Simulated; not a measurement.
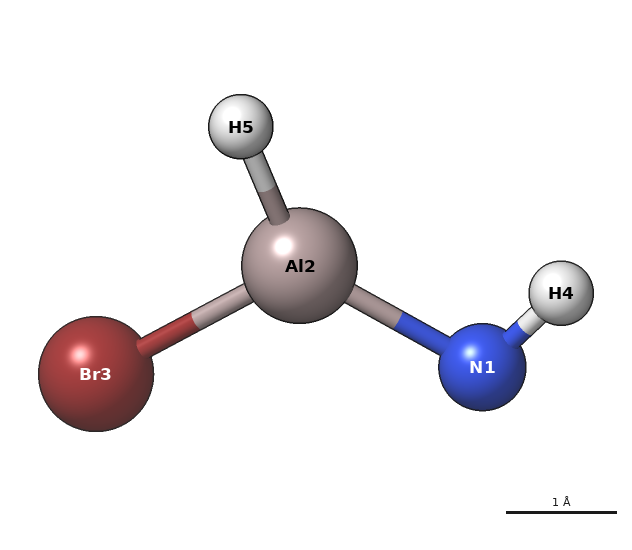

Simulated data, not a measurement (program: the program).

The view is orthographic, and the bar gives the scale. Charge −1, singlet. Geometry: atoms displaced at random (about 0.07 Å) from a stationary point of GFN2-xTB.

Write Cartesian coordinates in Å in the frame of the picture: x to the right, y up, z towards the viewer, origin at the mean of the atomic positions.

```xyz
5
AlBrH2N
N    1.34  -0.75  -0.26
Al  -0.33   0.18   0.07
Br  -2.19  -0.81  -0.81
H    2.06  -0.07   0.19
H   -0.87   1.45   0.82
```

The CCSD(T)/def2-TZVPPD run behind this (5 atoms in its input) took 2.9 min on 4 threads (processor not recorded). The program was a development build.
